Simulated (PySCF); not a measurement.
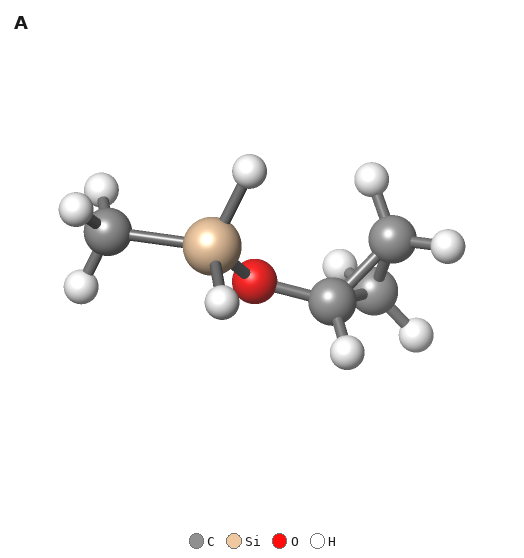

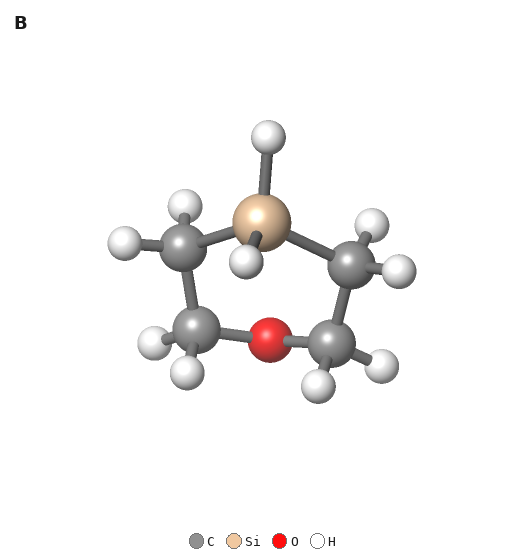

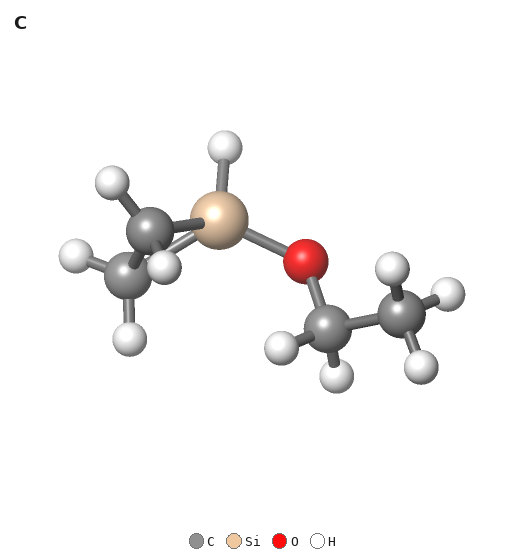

3 stationary structures of one formula. Geometries: PBE0-D3(BJ)/def2-SVP. Electronic energies: PBE0-D3(BJ)/def2-SVP (PySCF 2.14.0), without zero-point energy. No frequency run is at hand to confirm each as a minimum. Each is one conformer, not always the lowest.

Are they conformers, stereoisomers or constitutional isomers?

Answer. They are constitutional isomers of C4H10OSi: A `C[SiH2]OC1CC1`, B `C1C[SiH2]CCO1`, C `CCO[SiH]1CC1`.

Rank them by energy, lowest first.

Answer. A is lowest; B lies 0.139 eV above it, C lies 0.407 eV above it.

Run times: 3 timed runs behind this (PBE0-D3(BJ)/def2-SVP geometry optimisation; inputs of 16 atoms) needed 76 s to 2.8 min of wall time each, on one thread (processor not recorded).
